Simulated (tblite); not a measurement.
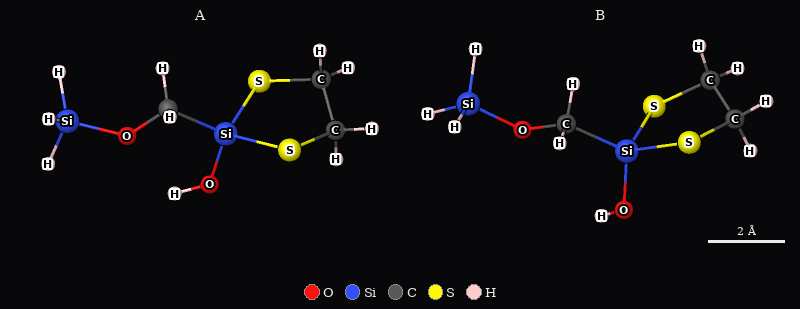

Two geometries of C3H10O2S2Si2, drawn at one scale. One is the start of a relaxation, the other its converged end. A ball-and-stick model, seen face on.

Level of theory: tblite 0.8.0, GFN2-xTB geometry optimisation, gas phase. 

> Which one is relaxed?

Structure A is the relaxed one. An H atom moves most after the best rigid fit: 1.44 Å. Largest moves by element: H 1.44 Å, O 0.85 Å, S 0.70 Å, Si 0.46 Å, C 0.43 Å. Near-neighbour distances that change, for instance: O–Si 1.674 → 1.626 Å, H–Si 1.491 → 1.454 Å, C–O 1.433 → 1.408 Å, O–Si 1.642 → 1.618 Å. Bond angles that change, for instance: Si–C–O 115.1° → 104.1°, O–Si–H 108.9° → 98.0°, C–O–Si 117.6° → 127.8°. Among other motions, torsion angles change about O–Si by about 55°, C–Si by about 40°. The energy falls by 0.353 eV in 170 geometry steps.

Run time: the GFN2-xTB geometry optimisation behind this (19 atoms in its input) took 1.7 s (wall time) on one thread of AMD EPYC 9R45, with a peak memory of 0.18 GiB. The host was shared with other jobs, which can slow a run.
